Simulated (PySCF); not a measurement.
C$_{2}$H$_{9}$OP$_{2}$Si$_{2}$ (SMILES C[C](O)[SiH]1P[SiH2]P1) (doublet)

```tsv
atom	x (Å)	y (Å)	z (Å)
C	-2.7146	0.3707	-0.4918
C	-1.5490	-0.4535	-0.0803
O	-1.8650	-1.5372	0.6703
Si	0.1712	-0.1163	-0.6522
P	1.4826	-1.4733	0.6138
Si	2.5208	0.4735	1.1171
P	1.0531	1.8573	0.0930
H	-3.1492	-0.0078	-1.4201
H	-2.4022	1.3982	-0.6594
H	-3.4871	0.3354	0.2742
H	-1.0607	-2.0229	0.9108
H	0.4573	-0.2528	-2.0928
H	2.3336	-1.8503	-0.4001
H	3.8760	0.5380	0.5718
H	2.4938	0.6726	2.5632
H	1.8319	2.0773	-1.0289
```

Geometry: GFN2-xTB.

The calculation used UKS B3LYP, pcH-1 on C H O P Si, non-relativistic, mean-field spin-orbit, GIAO in PySCF 2.14.0, density-fitted response routines.

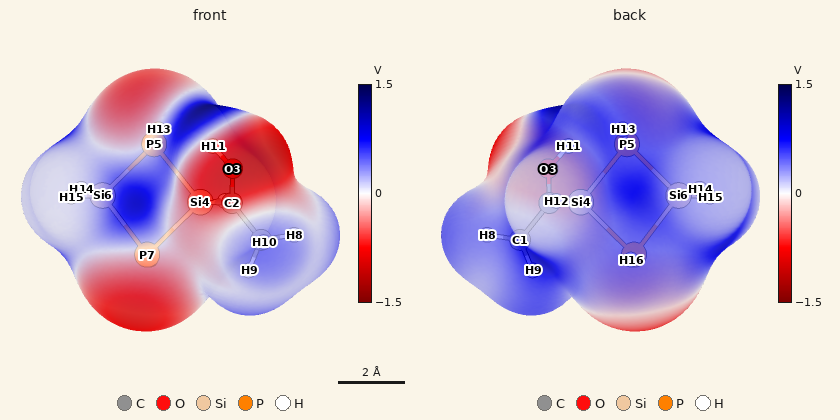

Figure 1. The electrostatic potential painted on the density surface at 0.001 e/bohr³, seen from the front and from behind; the colour scale runs from red (negative) to blue (positive).

### Which sites attract a positive test charge, and which a negative one?

A positive charge is drawn to the negative regions and a negative charge to the positive ones. The most negative region (about −1.0 V) lies over O3, the most positive (about +1.2 V) over H11. O3 is a likely acceptor of a hydrogen bond.

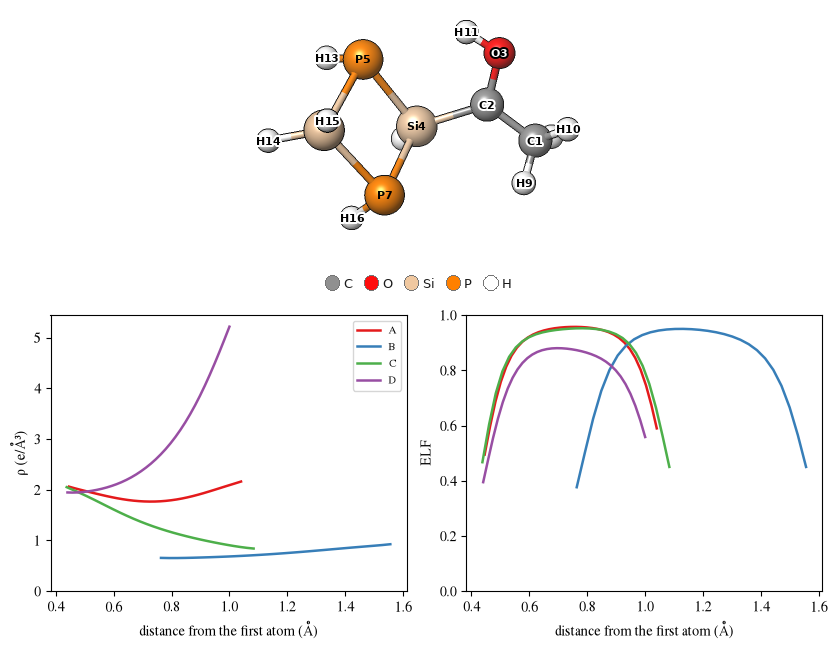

Figure 2. Total electron density and electron localisation function along straight lines between neighbouring atoms. The curves leave out the atomic cores. The structure is drawn too.

### Which curve belongs to which contact (C–C, C–O, C–Si and Si–P)? The first atom named is at distance zero.

Curve A: C–C (1.49 Å): ρ is about 1.8 e/Å³ halfway; the ELF peaks at about 0.95 between the atoms; a covalent bond. Curve B: Si–P (2.26 Å): ρ at the midpoint is about 0.72 e/Å³; the ELF peaks at about 0.95 between the atoms: a covalent bond. Curve C: C–Si (1.84 Å): ρ is about 0.99 e/Å³ halfway; the ELF peaks at about 0.95 between the atoms; a covalent bond. Curve D: C–O (1.36 Å): the density is about 2.3 e/Å³ at the midpoint, with its minimum of 1.9 e/Å³ about 0.5 Å from C; the ELF peaks at about 0.90 between the atoms: a shared but strongly polarised pair.

Cost: the PySCF run behind this (16 atoms in its input) took 2.2 min (wall time) on one thread of Arm Neoverse V1, with a peak memory of 1.1 GiB. The host was shared, so the time is rough.
